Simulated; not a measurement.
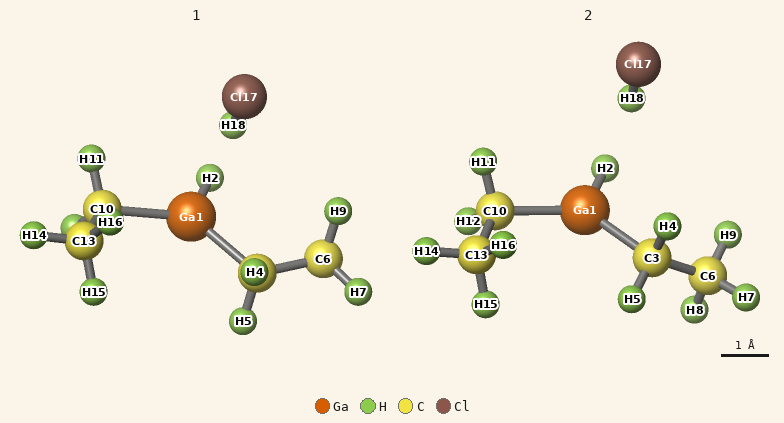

Two geometries of C$_{4}$H$_{12}$ClGa, drawn at one scale. One is the start of a relaxation, the other its converged end. The picture is a ball-and-stick view, seen at a tilt.

Level of theory: RKS PBE/def2-SVP. Set-up: no spin polarisation; force threshold 0.03 eV/Å; at most 50 steps.

Which of the two is the end point?

Answer. Structure 1 is the relaxed one. The run was meant to prepare an end point of a later path (reaction) calculation, from a guessed geometry; whether the relaxed structure still is that end point isn't judged here. After 23 accepted moves (24 points after the start) the energy has fallen by 2.30 kcal/mol. Largest force component: 0.79 eV/Å at the start, 0.016 eV/Å at the end. The line search rejected the trial step at point 2 of the run, counted from 0. H8 moves most after the best rigid fit: 1.17 Å. By element the largest moves are H 1.17 Å, Cl 0.71 Å, C 0.43 Å, Ga 0.15 Å. Among the contacts that change: Ga1–Cl17 3.437 → 2.900 Å, Ga1–H18 2.619 → 2.222 Å, Ga1–H2 1.584 → 1.648 Å, Cl17–H18 1.345 → 1.363 Å. Among the angles between lasting bonds that change: C3–Ga1–C10 125.8° → 129.7°, Ga1–C3–H5 109.5° → 106.1°, Ga1–C3–H4 104.1° → 107.2°. Among other motions, groups turn about Ga1–C3 by about 45°.

Run time: the PBE/def2-SVP relaxation behind this (18 atoms in its input) took 99 s (wall time) on 4 threads of Intel Xeon Platinum 8259CL (Skylake/Cascade Lake), with a peak memory of 0.29 GiB. Command: `dft run input.yaml --threads 4 --pin off --max-ram 5120MiB --backend cpu --events-out ev --progress --plain --runs-dir out`. The host was shared, and the program was a development build.
